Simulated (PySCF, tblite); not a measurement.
# MnCl4O−: changes of charge

What do calculations give for the changes of charge of MnCl4O− (`[O]=[Mn-]([Cl])([Cl])([Cl])[Cl]`)?

Computed with tblite 0.8.0 and PySCF 2.14.0 and routines of our own; the level stands in each step. Atoms count from 0.

### Step 1. The system as given

6 atoms, charge -1, multiplicity 1; geometry from: start built from the parent or by distance geometry.

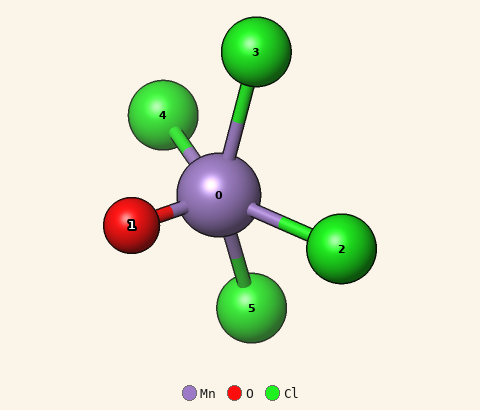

The starting geometry (manganese light purple, oxygen red, chlorine green); sticks join atoms by distance alone.

### Step 2. Geometry optimisation with GFN2-xTB

Job settings and geometry (Å):

```
{"job": {"kind": "relax", "xc": "GFN2-xTB", "basis": "xTB"}, "charge": -1, "multiplicity": 1}
Mn     0.016400    -0.006700     0.144900
O     -0.011000    -0.003400     1.593400
Cl     2.086300     0.007800    -0.432600
Cl    -0.013800     2.080500    -0.455300
Cl    -2.072300    -0.013500    -0.421500
Cl     0.000600    -2.060800    -0.472100
```

Started as:

```sh
$ OMP_NUM_THREADS=1 python redox_run.py task.json out
```

The driver reads the jobs from task.json and runs them one after another.

The program printed:

```text
step      E/eV     max force
  0    -695.04522    1.071
  1    -695.05174    0.695
  2    -695.05624    0.204
  3    -695.05743    0.113
  4    -695.05851    0.119
  5    -695.05887    0.065
  6    -695.05914    0.075
  7    -695.05937    0.078
  8    -695.05948    0.048
  9    -695.05951    0.018
 10    -695.05952    0.017
 11    -695.05954    0.020
 12    -695.05955    0.012
 13    -695.05955    0.006
```

The steps of the relaxation:

| step | energy from step 0 (eV) | largest force (eV/Å) |
| --- | --- | --- |
| 0 | 0.0000 | 1.0707 |
| 1 | -0.0065 | 0.6949 |
| 2 | -0.0110 | 0.2039 |
| 3 | -0.0122 | 0.1127 |
| 4 | -0.0133 | 0.1191 |
| 5 | -0.0136 | 0.0649 |
| 6 | -0.0139 | 0.0754 |
| 7 | -0.0141 | 0.0784 |
| 8 | -0.0143 | 0.0475 |
| 9 | -0.0143 | 0.0184 |
| 10 | -0.0143 | 0.0170 |
| 11 | -0.0143 | 0.0196 |
| 12 | -0.0143 | 0.0122 |
| 13 | -0.0143 | 0.0058 |

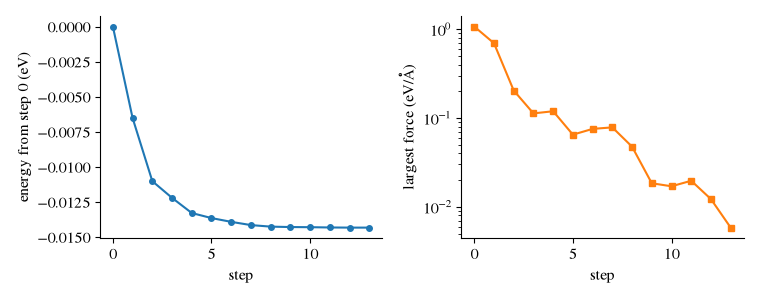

Energy and force, step by step.

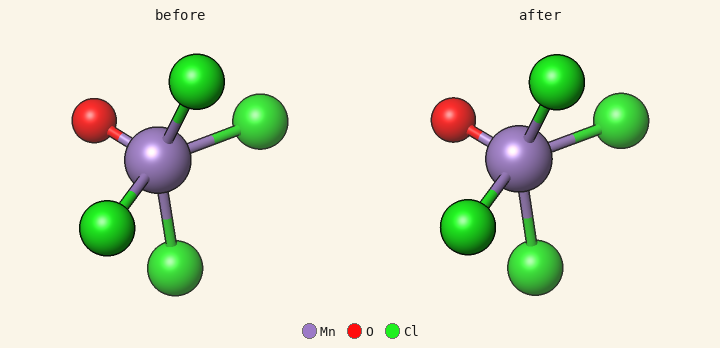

The geometry before (left) and after (right).

Close pairs (by a distance rule), those that changed most:

| bond | before (Å) | after (Å) | change (Å) |
| --- | --- | --- | --- |
| Mn0–Cl3 | 2.172 | 2.146 | -0.026 |
| Mn0–O1 | 1.449 | 1.466 | +0.017 |
| Mn0–Cl4 | 2.164 | 2.152 | -0.012 |
| Mn0–Cl2 | 2.149 | 2.152 | +0.003 |
| Mn0–Cl5 | 2.145 | 2.146 | +0.002 |

The next job starts from the end point, and lists it.

### Step 3. Harmonic vibrations with GFN2-xTB

Job settings and geometry (Å):

```
{"job": {"kind": "ir", "xc": "GFN2-xTB", "basis": "xTB"}, "charge": -1, "multiplicity": 1}
Mn     0.000999     0.000007     0.142633
O      0.001574    -0.005082     1.608679
Cl     2.074629     0.011013    -0.432641
Cl    -0.007547     2.060425    -0.457571
Cl    -2.073620    -0.006709    -0.429522
Cl     0.010210    -2.055682    -0.474726
```

The program printed:

```text
mode    cm-1     km/mol
  1     -27.1      0.00
  2     180.0      2.62
  3     183.0      2.68
  4     184.2      5.94
  5     212.6      0.00
  6     212.7      0.00
  7     240.9      0.70
  8     244.3      1.26
  9     313.5      0.90
 10     344.9     39.91
 11     348.2     40.81
 12    1087.4     42.70
ZPE 21.406  H(298)-E 46.777  G(298)-E -67.190 kJ/mol  S 382.25 J/(mol K)
```

The strongest bands and the atoms that carry them (share of the mass-weighted mode):

| cm⁻¹ | km/mol | atoms |
| --- | --- | --- |
| 180 | 2.6 | O1 35 %, Cl4 23 %, Cl2 23 % |
| 183 | 2.7 | O1 33 %, Cl3 24 %, Cl5 23 %, Cl4 10 % |
| 184 | 5.9 | Mn0 39 %, Cl2 14 %, O1 12 %, Cl5 12 % |
| 244 | 1.3 | O1 41 %, Cl4 21 %, Cl2 21 % |
| 314 | 0.9 | Cl5 22 %, Cl3 22 %, Cl2 21 %, Cl4 21 % |
| 345 | 39.9 | Mn0 69 %, Cl2 12 %, Cl4 12 % |
| 348 | 40.8 | Mn0 68 %, Cl3 13 %, Cl5 13 % |
| 1087 | 42.7 | O1 76 %, Mn0 24 % |

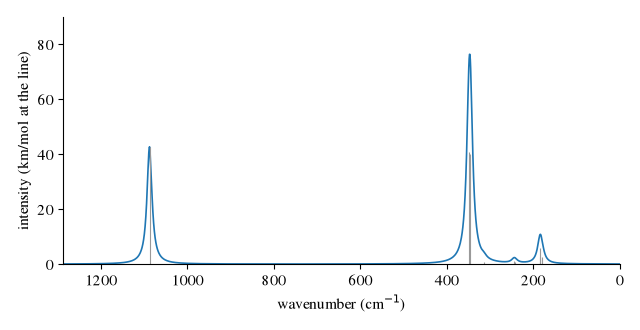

The infrared spectrum from these modes, unscaled. Lines are broadened to a width of 14 cm⁻¹ (Lorentzian).

### Step 4. Geometry optimisation at BP86-D3(BJ)/ma-def2-SVP

Settings changed since step 3:

```diff
@@ -1,2 +1,2 @@
-{"job": {"kind": "ir", "xc": "GFN2-xTB", "basis": "xTB"}, "charge": -1, "multiplicity": 1}
+{"job": {"xc": "BP86", "basis": "ma-def2-SVP", "d3": "d3bj", "grid": 1, "kind": "geom"}, "charge": -1, "multiplicity": 1}
 Mn     0.000999     0.000007     0.142633
```

The program printed:

```text
step   0  E = -3066.87745809  max force = 0.085962
step   1  E = -3066.89333823  max force = 0.012223
step   2  E = -3066.89366453  max force = 0.002221
step   3  E = -3066.89366439  max force = 0.000162
optimisation converged
```

Run time: 69 s. Hardware: 1 thread of Arm Neoverse V1, shared host; peak memory 0.46 GiB.

Along the way:

| step | energy from step 0 (eV) | largest force component (eV/Å) |
| --- | --- | --- |
| 0 | 0.0000 | 4.4203 |
| 1 | -0.4321 | 0.6285 |
| 2 | -0.4410 | 0.1142 |
| 3 | -0.4410 | 0.0083 |

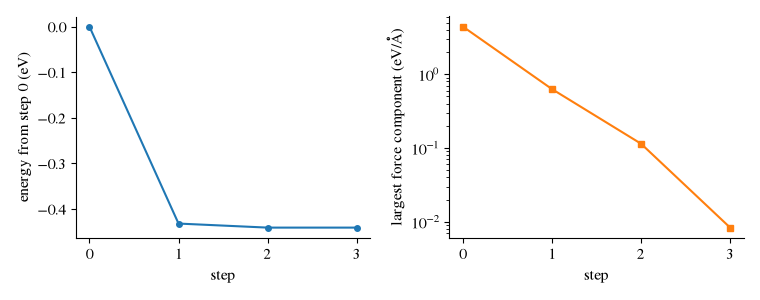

Energy and force, step by step.

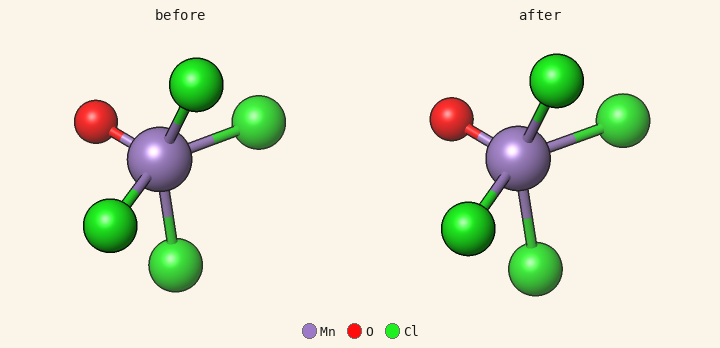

The geometry before (left) and after (right).

Close pairs (by a distance rule), those that changed most:

| bond | before (Å) | after (Å) | change (Å) |
| --- | --- | --- | --- |
| Mn0–Cl3 | 2.146 | 2.249 | +0.103 |
| Mn0–Cl5 | 2.146 | 2.249 | +0.102 |
| Mn0–Cl2 | 2.152 | 2.251 | +0.099 |
| Mn0–Cl4 | 2.152 | 2.251 | +0.099 |
| Mn0–O1 | 1.466 | 1.531 | +0.065 |

The end geometry stands in the next job.

| at the end point | value |
| --- | --- |
| point group (found at 0.08 Å tolerance) | C4v |
| rotational constants (GHz, main isotopes) | 1.265, 1.261, 0.776 |

### Step 5. Single point (MnCl₄O−): PBE0-D3(BJ)/ma-def2-SVP

Geometry: BP86-D3(BJ)/ma-def2-SVP.

Job settings and geometry (Å):

```
{"job": {"kind": "sp", "xc": "PBE0", "basis": "ma-def2-SVP", "d3": "d3bj", "grid": 2}, "charge": -1, "multiplicity": 1}
Mn     0.000991     0.000275     0.163765
O      0.001794    -0.005100     1.694424
Cl     2.160043     0.002850    -0.471927
Cl    -0.000139     2.157275    -0.474323
Cl    -2.158706     0.001087    -0.469992
Cl     0.001600    -2.152378    -0.487128
```

The program printed:

```text
coarse grid: 37896 points
cycle   1  E = -3057.0373326916  dE =  7.127e+00  |g| = 4.640e+00  |ddm| = 6.145e+00
cycle   2  E = -3021.4525831299  dE =  3.558e+01  |g| = 1.125e+01  |ddm| = 6.748e+01
cycle   3  E = -3050.2568254950  dE = -2.880e+01  |g| = 7.215e+00  |ddm| = 5.814e+01
cycle   4  E = -3052.3127342615  dE = -2.056e+00  |g| = 6.794e+00  |ddm| = 6.827e+00
cycle   5  E = -3057.0609437767  dE = -4.748e+00  |g| = 6.556e+00  |ddm| = 4.643e+00
cycle   6  E = -3059.3012664931  dE = -2.240e+00  |g| = 5.720e+00  |ddm| = 2.789e+00
cycle   7  E = -3059.7283851862  dE = -4.271e-01  |g| = 5.622e+00  |ddm| = 7.337e-01
cycle   8  E = -3059.7508125547  dE = -2.243e-02  |g| = 5.579e+00  |ddm| = 7.860e-01
cycle   9  E = -3058.9934041130  dE =  7.574e-01  |g| = 5.801e+00  |ddm| = 2.447e+00
cycle  10  E = -2989.3307294257  dE =  6.966e+01  |g| = 1.210e+01  |ddm| = 2.224e+02
cycle  11  E = -3058.5906057277  dE = -6.926e+01  |g| = 4.196e+00  |ddm| = 2.229e+02
...
cycle  50  E = -3065.5188093315  dE = -1.558e-01  |g| = 4.020e-01  |ddm| = 6.789e-01
cycle  51  E = -3065.5413554663  dE = -2.255e-02  |g| = 1.434e-01  |ddm| = 3.556e-01
cycle  52  E = -3065.5452519182  dE = -3.896e-03  |g| = 2.033e-02  |ddm| = 1.312e-01
cycle  53  E = -3065.5453948276  dE = -1.429e-04  |g| = 9.665e-03  |ddm| = 4.051e-02
cycle  54  E = -3065.5454459319  dE = -5.110e-05  |g| = 2.812e-03  |ddm| = 2.013e-02
cycle  55  E = -3065.5454781409  dE = -3.221e-05  |g| = 1.331e-03  |ddm| = 2.884e-02
cycle  56  E = -3065.5454810315  dE = -2.891e-06  |g| = 4.543e-04  |ddm| = 8.218e-03
cycle  57  E = -3065.5454814126  dE = -3.811e-07  |g| = 1.950e-04  |ddm| = 3.230e-03
cycle  58  E = -3065.5454814636  dE = -5.103e-08  |g| = 7.672e-05  |ddm| = 9.790e-04
cycle  59  E = -3065.5454814725  dE = -8.833e-09  |g| = 6.326e-05  |ddm| = 3.651e-04
converged SCF energy = -3065.5454814725
```

It took 29 s on 1 thread of Arm Neoverse V1, shared host; peak memory 0.59 GiB.

Orbitals, density, ELF and potential are computed afterwards from the orbital file.

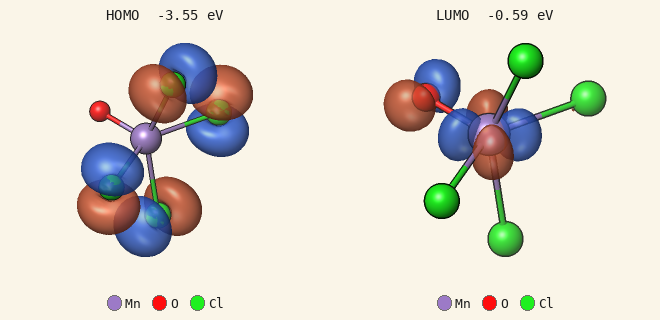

PBE0/ma-def2-SVP orbitals near the gap, drawn at the value that encloses 70 % of each; the two colours are the two signs.

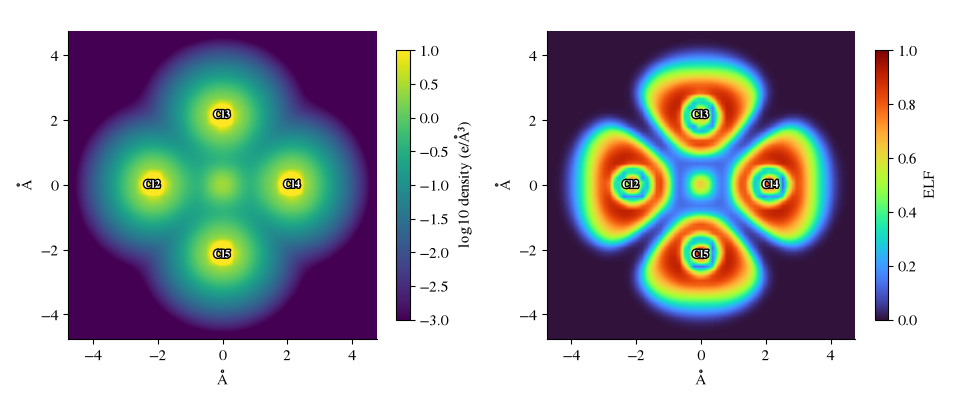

Density (left) and ELF (right) in a plane through or near 4 of the atoms.

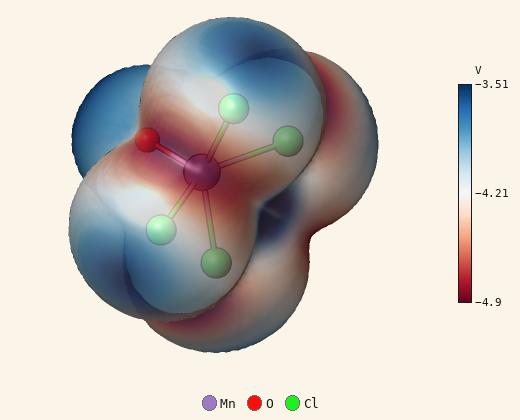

Electrostatic potential on the surface of density 0.002 e/bohr³; red is low, blue high. It runs from -4.90 V near Cl4 to -3.51 V near Mn0.

### Step 6. Single point (MnCl4O (-2) (doublet)): PBE0-D3(BJ)/ma-def2-SVP

Geometry: BP86-D3(BJ)/ma-def2-SVP, that of another charge or spin state.

Job settings and geometry (Å):

```
{"job": {"kind": "sp", "xc": "PBE0", "basis": "ma-def2-SVP", "d3": "d3bj", "grid": 2}, "charge": -2, "multiplicity": 2}
Mn     0.000991     0.000275     0.163765
O      0.001794    -0.005100     1.694424
Cl     2.160043     0.002850    -0.471927
Cl    -0.000139     2.157275    -0.474323
Cl    -2.158706     0.001087    -0.469992
Cl     0.001600    -2.152378    -0.487128
```

The program printed:

```text
final grid: 71448 points
cycle   1  E = -3065.5284433615  dE = -6.851e-07  |g| = 1.869e-03  |ddm| = 3.523e-03
cycle   2  E = -3065.5284159445  dE =  2.742e-05  |g| = 9.566e-03  |ddm| = 7.671e-03
cycle   3  E = -3065.5284465117  dE = -3.057e-05  |g| = 5.045e-04  |ddm| = 5.874e-03
cycle   4  E = -3065.5284465173  dE = -5.571e-09  |g| = 5.045e-04  |ddm| = 9.187e-06
cycle   5  E = -3065.5284417653  dE =  4.752e-06  |g| = 4.798e-04  |ddm| = 8.316e-03
cycle   6  E = -3065.5284392597  dE =  2.506e-06  |g| = 4.468e-04  |ddm| = 4.993e-03
cycle   7  E = -3065.5284399376  dE = -6.780e-07  |g| = 4.340e-04  |ddm| = 2.507e-03
cycle   8  E = -3065.5284449785  dE = -5.041e-06  |g| = 3.934e-04  |ddm| = 1.214e-02
cycle   9  E = -3065.5284497760  dE = -4.797e-06  |g| = 3.603e-04  |ddm| = 1.248e-02
cycle  10  E = -3065.5284537861  dE = -4.010e-06  |g| = 3.371e-04  |ddm| = 1.140e-02
cycle  11  E = -3065.5284577703  dE = -3.984e-06  |g| = 3.131e-04  |ddm| = 1.218e-02
...
not converged; restarting with damping 0.5 and level shift 0.3
cycle  81  E = -3065.5284618458  dE = -2.529e-08  |g| = 1.012e-04  |ddm| = 2.146e-04
cycle  82  E = -3065.5284618566  dE = -1.080e-08  |g| = 8.821e-05  |ddm| = 1.019e-04
cycle  83  E = -3065.5284618658  dE = -9.197e-09  |g| = 8.447e-05  |ddm| = 7.316e-05
cycle  84  E = -3065.5284619317  dE = -6.590e-08  |g| = 1.102e-04  |ddm| = 5.271e-04
cycle  85  E = -3065.5284619831  dE = -5.137e-08  |g| = 2.730e-04  |ddm| = 5.621e-04
cycle  86  E = -3065.5284620163  dE = -3.316e-08  |g| = 1.055e-04  |ddm| = 1.737e-04
cycle  87  E = -3065.5284616245  dE =  3.918e-07  |g| = 8.490e-05  |ddm| = 3.391e-03
cycle  88  E = -3065.5284616072  dE =  1.728e-08  |g| = 8.246e-05  |ddm| = 2.874e-04
cycle  89  E = -3065.5284616091  dE = -1.934e-09  |g| = 8.175e-05  |ddm| = 1.108e-04
converged SCF energy = -3065.5284616091
```

Run time: 7.3 min. Hardware: 1 thread of Arm Neoverse V1, shared host; peak memory 0.95 GiB.

### Step 7. Relaxing the molecule with GFN2-xTB

This step treats MnCl₄O (-2) (doublet).

Job settings and geometry (Å):

```
{"job": {"kind": "relax", "xc": "GFN2-xTB", "basis": "xTB"}, "charge": -2, "multiplicity": 2}
Mn     0.017200    -0.005800     0.158500
O     -0.008900     0.003600     1.671400
Cl     2.177500    -0.004800    -0.468700
Cl    -0.002600     2.171900    -0.494900
Cl    -2.161900    -0.002800    -0.458700
Cl    -0.009400    -2.154100    -0.495900
```

The program printed:

```text
step      E/eV     max force
  0    -697.98293    2.876
  1    -698.09935    0.531
  2    -698.10524    0.366
  3    -698.11689    0.637
  4    -698.13335    0.742
  5    -698.14599    0.524
  6    -698.15106    0.191
  7    -698.15190    0.093
  8    -698.15271    0.158
  9    -698.15637    0.387
 10    -698.34078    0.572
 11    -698.16144    1.630
 12    -698.35038    0.534
 13    -698.35729    0.539
 14    -698.39425    0.900
 15    -698.40029    0.917
 16    -698.41130    0.765
 17    -698.42424    0.481
 18    -698.43622    0.251
 19    -698.44267    0.315
 20    -698.45253    0.485
 21    -698.47779    0.870
 22    -698.54265    1.748
 23    -698.62364    2.367
 24    -698.70572    2.424
 25    -698.78973    1.847
 26    -698.88355    1.413
 27    -698.96705    0.823
 28    -698.98332    0.579
 29    -699.00578    0.751
 30    -699.03271    1.051
 31    -699.05267    0.852
 32    -699.06361    0.421
 33    -699.06716    0.243
 34    -699.06995    0.249
 35    -699.07827    0.196
 36    -699.08411    0.140
 37    -699.08652    0.117
 38    -699.08703    0.094
 39    -699.08729    0.084
 40    -699.08785    0.072
 41    -699.08856    0.066
 42    -699.08914    0.031
 43    -699.08934    0.023
 44    -699.08937    0.020
 45    -699.08938    0.019
 46    -699.08942    0.020
 47    -699.08950    0.017
 48    -699.08962    0.019
 49    -699.08973    0.016
 50    -699.08978    0.019
 51    -699.08981    0.020
 52    -699.08985    0.020
 53    -699.08993    0.020
 54    -699.09007    0.024
 55    -699.09023    0.031
 56    -699.09033    0.039
 57    -699.09038    0.040
 58    -699.09042    0.040
 59    -699.09051    0.039
 60    -699.09065    0.034
 61    -699.09078    0.021
 62    -699.09084    0.007
```

Step by step: (not every step is listed)

| step | energy from step 0 (eV) | largest force (eV/Å) |
| --- | --- | --- |
| 0 | 0.0000 | 2.8759 |
| 1 | -0.1164 | 0.5311 |
| 2 | -0.1223 | 0.3658 |
| 3 | -0.1340 | 0.6367 |
| 4 | -0.1504 | 0.7421 |
| 5 | -0.1631 | 0.5243 |
| 6 | -0.1681 | 0.1905 |
| 7 | -0.1690 | 0.0933 |
| 8 | -0.1698 | 0.1577 |
| 12 | -0.3674 | 0.5344 |
| 16 | -0.4284 | 0.7653 |
| 20 | -0.4696 | 0.4848 |
| 24 | -0.7228 | 2.4239 |
| 28 | -1.0004 | 0.5793 |
| 32 | -1.0807 | 0.4207 |
| 36 | -1.1012 | 0.1399 |
| 40 | -1.1049 | 0.0718 |
| 44 | -1.1064 | 0.0199 |
| 48 | -1.1067 | 0.0191 |
| 52 | -1.1069 | 0.0205 |
| 56 | -1.1074 | 0.0389 |
| 57 | -1.1074 | 0.0396 |
| 58 | -1.1075 | 0.0399 |
| 59 | -1.1076 | 0.0388 |
| 60 | -1.1077 | 0.0342 |
| 61 | -1.1078 | 0.0212 |
| 62 | -1.1079 | 0.0073 |

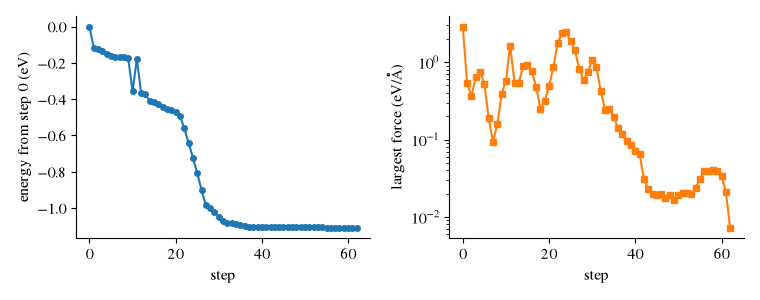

Energy and largest force along the relaxation.

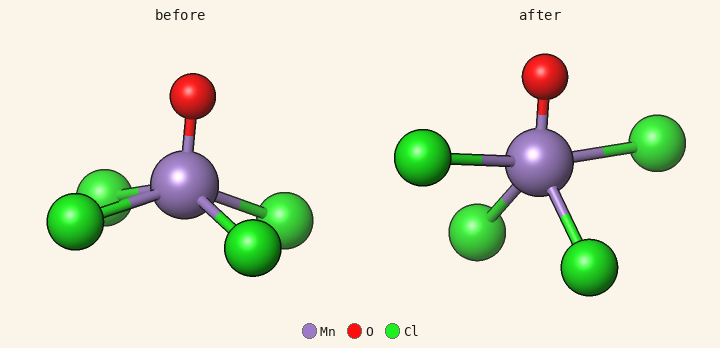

The geometry before (left) and after (right).

Close pairs (by a distance rule), those that changed most:

| bond | before (Å) | after (Å) | change (Å) |
| --- | --- | --- | --- |
| Mn0–Cl2 | 2.250 | 2.429 | +0.180 |
| Mn0–Cl4 | 2.265 | 2.430 | +0.166 |
| Mn0–Cl3 | 2.274 | 2.211 | -0.063 |
| Mn0–O1 | 1.513 | 1.463 | -0.050 |
| Mn0–Cl5 | 2.246 | 2.209 | -0.037 |

The end geometry stands in the next job.

### Step 8. Vibrational analysis with GFN2-xTB

Job settings and geometry (Å):

```
{"job": {"kind": "ir", "xc": "GFN2-xTB", "basis": "xTB"}, "charge": -2, "multiplicity": 2}
Mn    -0.006240     0.002928     0.172355
O     -0.070043     0.023150     1.634112
Cl     2.403343     0.010606     0.482572
Cl     0.057823     1.609523    -1.345132
Cl    -2.434786     0.002738     0.269108
Cl     0.061732    -1.640955    -1.301345
```

The program printed:

```text
mode    cm-1     km/mol
  1      37.5      2.62
  2      92.0     10.20
  3     108.8      0.00
  4     120.6     38.82
  5     140.6      8.02
  6     159.1      0.98
  7     178.5     93.28
  8     182.3     10.75
  9     204.6    111.37
 10     266.7      3.56
 11     274.8     16.57
 12    1100.0     62.01
ZPE 17.140  H(298)-E 45.411  G(298)-E -79.901 kJ/mol  S 420.30 J/(mol K)
```

Which atoms move in the most intense modes:

| cm⁻¹ | km/mol | atoms |
| --- | --- | --- |
| 92 | 10.2 | Cl4 32 %, Cl2 32 %, Cl5 13 %, Cl3 13 % |
| 121 | 38.8 | Cl2 29 %, Cl4 29 %, Cl3 15 %, Cl5 15 % |
| 141 | 8.0 | Cl5 25 %, Cl3 25 %, Cl2 16 %, Cl4 16 % |
| 178 | 93.3 | Mn0 69 % |
| 182 | 10.8 | O1 40 %, Cl5 21 %, Cl3 21 %, Mn0 11 % |
| 205 | 111.4 | Mn0 61 %, Cl3 18 %, Cl5 17 % |
| 275 | 16.6 | Cl5 26 %, Mn0 26 %, Cl3 26 % |
| 1100 | 62.0 | O1 76 %, Mn0 24 % |

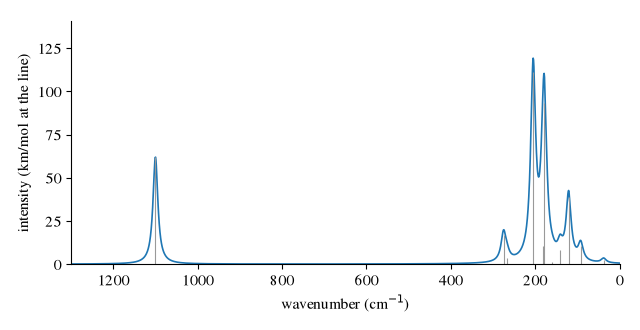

The infrared spectrum from these modes, unscaled. Lines are broadened to a width of 14 cm⁻¹ (Lorentzian).

[end of part 1 of 2]
